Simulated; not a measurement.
## 1T-PbF2 monolayer: gap against applied field, fitted and tested on a withheld row

System: 1T-PbF2 monolayer, 2 F and 1 Pb in the cell. Cell as run: a = 3.966, b = 3.966, c = 20.014 Å, angles 90.0, 90.0, 120.0°, 3 atoms. From the study “1T-PbF2 monolayer in a perpendicular field”.

Method: plane-wave DFT, PBE-D3(BJ), built-in PAW; response to a field along the normal, atoms held. Semilocal functionals give gaps that are too small, and excitons are not included. The field series itself is without spin-orbit coupling.

The smaller of the gaps on the path and on the k-mesh, counted as 0 under 0.03 eV; in a wide-gap layer a fall can come from a state in the tilted vacuum.

Computed values, one withheld:

```
applied field (V/Å)  gap (eV)
               -0.2    3.4488
               -0.1    3.4523
                  0    3.4534
                0.1    3.4523
                0.2         ?
               0.35    3.4387
```

What gap should the row at applied field = 0.2 V/Å hold? Fit a suitable law to the other rows.

**Law.** A field shifts band edges to first order where they sit on different layers and to second order through mixing, so the gap is fitted as a parabola in the field. In symbols, E_g = c0 + c1 F + c2 F², with gap in eV.

**Fit.** Least squares on 5 rows gives c0 = 3.45346, c1 = -4.1670e-4 and c2 = -0.119246.

```
applied field (V/Å)  computed      fit  computed − fit
               -0.2    3.4488  3.44877         0.00003
               -0.1    3.4523  3.45231        -0.00001
                  0    3.4534  3.45346        -0.00006
                0.1    3.4523  3.45223         0.00007
               0.35    3.4387  3.43871        -0.00001
```

The linear term is -4.2e-4 eV per V/Å and the quadratic one -0.119 eV per (V/Å)².

**Prediction.** At applied field = 0.2 V/Å the law predicts 3.44861 eV. The computed value is 3.4488 eV, 0.00019 above the prediction (under 0.1 % of it). The row lies between fitted rows, so this is an interpolation. The miss is 4.3 times the rms residual of the fit, 0.00004.

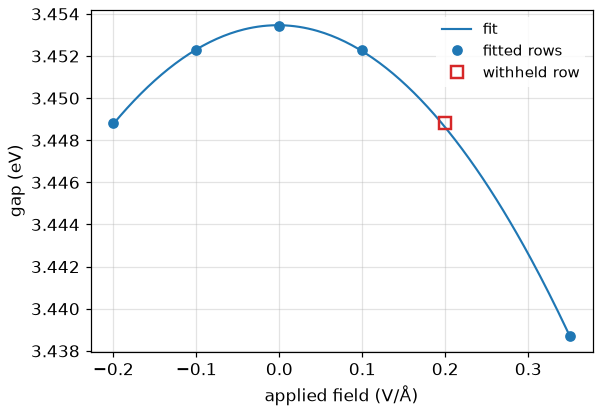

The rows, the fitted law and the withheld row.

Measured cost of this study's runs, whether or not they are used above (PBE-D3(BJ), PbF2, 3 atoms, k-mesh 18×18×1, cutoff 420 eV), all on 2 threads of Arm Neoverse V2, shared host:

| run | runs | wall time |
| --- | --- | --- |
| SCF, bands and DOS | 2 | 20 to 22 s each |
| SCF and bands | 4 | 15 s each |

[Logs are printed without paths, hosts, clocks, repeated set-up lines and the standing remarks that a program may print on its own settings, such as how far it seeks lower states.]

[Hosts, paths, dates, database ids (printed as entryN), source tags and the programs' standing remarks are cut or masked in the printed files.]

[Maps of the electrostatic potential energy from the program leave out the sawtooth potential of an applied field or a dipole correction, so their vacuum need not be flat; planar profiles and work functions include it.]
